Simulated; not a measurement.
# BHLYP/STO-3G run of C2H4 (ethylene)

What is the electronic atomisation energy of C2H4 (ethylene) at BHLYP/STO-3G? 

Program for the calculation: unnamed code.

26 further runs of the same task are left out: 26 set aside as unsound or not needed.

### Step 1. The system as given

The species is C2H4 (6 atoms), meant as a singlet with charge 0. As SMILES, `C=C`. The shape is that of a PBE0-D4/def2-TZVP optimisation.

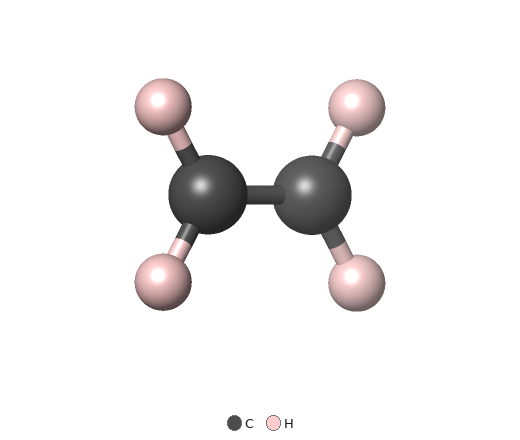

Viewed from a chosen angle; carbon dark grey, hydrogen pink.

### Step 2. A single-point energy at BHLYP/STO-3G

The input, job.yaml:

```yaml
crystal:
  periodic: [false, false, false]
  atoms:
    - {symbol: C, position_ang: [-0.087440, -0.639940, -0.142820]}
    - {symbol: C, position_ang: [0.087490, 0.639940, 0.142810]}
    - {symbol: H, position_ang: [0.031980, -1.412740, 0.608940]}
    - {symbol: H, position_ang: [-0.357440, -0.969100, -1.140500]}
    - {symbol: H, position_ang: [-0.032090, 1.412740, -0.608910]}
    - {symbol: H, position_ang: [0.357510, 0.969090, 1.140480]}
basis:
  gaussian:
    orbitals: STO-3G
hamiltonian:
  xc: {name: BHLYP}
accuracy: high
```

The run is started by

```
$ dft run job.yaml --threads 1 --pin off --max-ram 3480MiB --events-out events.jsonl --progress --plain --runs-dir runs
```

The program printed:

```text
Warning: RAYON_NUM_THREADS=1 ignored (pool sized by the plan → 1); use --threads N
Functional definition: BHLYP
  name "BHLYP"
  parameter a = 0.5
  exchange = (1 - a)*b88_x + a*exact_x
  correlation = lyp_c
231 factors; integrals over basis functions are off by at most 1.5e-8 eV
mean field evaluation 1: about -2110.6399 eV, gradient 5.0e0 eV
mean field evaluation 2: about -2110.7413 eV, gradient 7.6e-1 eV
mean field evaluation 4: about -2110.7238 eV, gradient 1.6e-1 eV
mean field evaluation 8: about -2110.7239 eV, gradient 1.4e-4 eV
mean field -2110.72392565 eV, -77.5676735674 hartree, gradient 3.8e-9 eV, S^2 0.000000; 0 other end points of the search recorded, 0 dependent functions left out
reference -2110.72394373 eV, -77.5676742319 hartree; 8, 8 occupied and 6, 6 virtual orbitals, 231 factors
Total energy: -2110.72394373 eV, -77.5676742319 hartree
```

Wall time 0.81 s (1 thread of Arm Neoverse V1, shared host).

### Step 3. The C atom, same level

The input, molecule.yaml:

```yaml
crystal:
  periodic: [false, false, false]
  atoms:
    - {symbol: C, position_ang: [0.000000, 0.000000, 0.000000]}
basis:
  gaussian:
    orbitals: STO-3G
magnetization:
  spin_polarized: true
  initial_magnetization: 2
hamiltonian:
  xc: {name: BHLYP}
accuracy: high
```

Run the same way, it converges to -37.34735 Eh (log not shown).

### Step 4. The H atom at the same level

The input, run.yaml:

```yaml
crystal:
  periodic: [false, false, false]
  atoms:
    - {symbol: H, position_ang: [0.000000, 0.000000, 0.000000]}
basis:
  gaussian:
    orbitals: STO-3G
magnetization:
  spin_polarized: true
  initial_magnetization: 1
hamiltonian:
  xc: {name: BHLYP}
accuracy: high
```

Run the same way, it converges to -0.46466 Eh (log not shown).

### Step 5. Summary of results

Level: BHLYP/STO-3G.

```
                     quantity         value
       molecule: total energy  -77.56767 Eh
         C atom: total energy  -37.34735 Eh
                 C atom: ⟨S²⟩         2.000
         H atom: total energy   -0.46466 Eh
                 H atom: ⟨S²⟩         0.750
electronic atomisation energy     27.601 eV
```

Taking the molecule apart into free atoms costs 27.60 eV (637 kcal/mol), before zero-point energy and without spin-orbit coupling. In a minimal basis such a difference can be off by several eV, whatever the method.
